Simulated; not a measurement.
Re (P6_3/mmc, No. 194): coordinates from a relaxation with DFT PBE, scalar-relativistic, plane waves, PAW.

Space group P6_3/mmc (No. 194). a = 2.774 Å, b = 2.774 Å, c = 4.485 Å, α = 90.00°, β = 90.00°, γ = 120.00°
```tsv
atom	site	symmetry	x	y	z
Re	2d	-6m2	0.3333	0.6667	0.7500
```

What will a dark-field STEM-like image along [210] show? The image is simulated as a sum over atoms of Z^1.8, blurred by a 0.91 Å probe (no channelling). The display is stretched by a gamma of 0.8; percentages refer to the linear signal. Shot noise and the speckle of an amorphous layer were added.

The columns repeat on a rectangular net of 1.39 × 2.24 Å (plane group p2mm). All columns are alike (Re). The shortest distance between visible columns is 1.39 Å in projection. Along the beam the structure repeats every 4.81 Å (by the cell; the image doesn't show it).

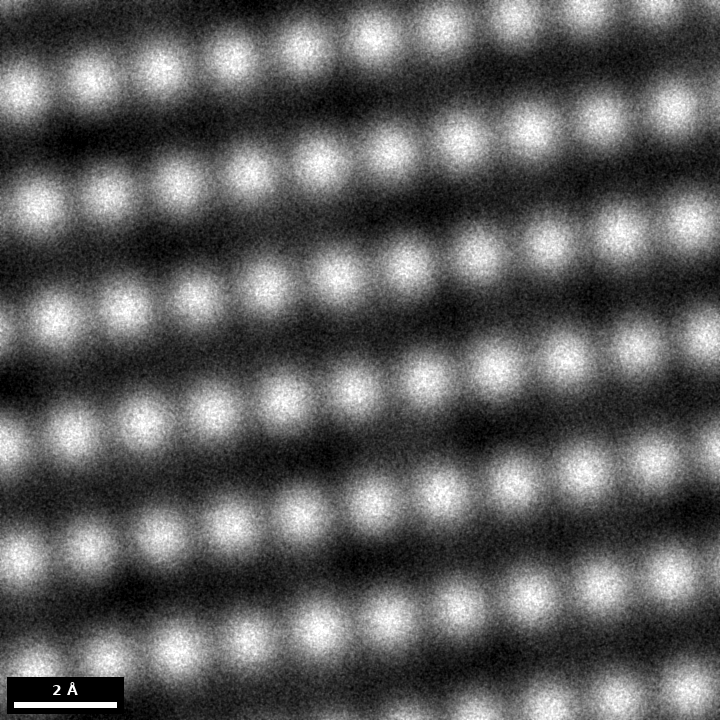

The simulated image.

Run time: a run of the PBE cell relaxation behind this (2 atoms in its input) needed 19 s of wall time on 2 threads (processor not recorded). The program was a development build.
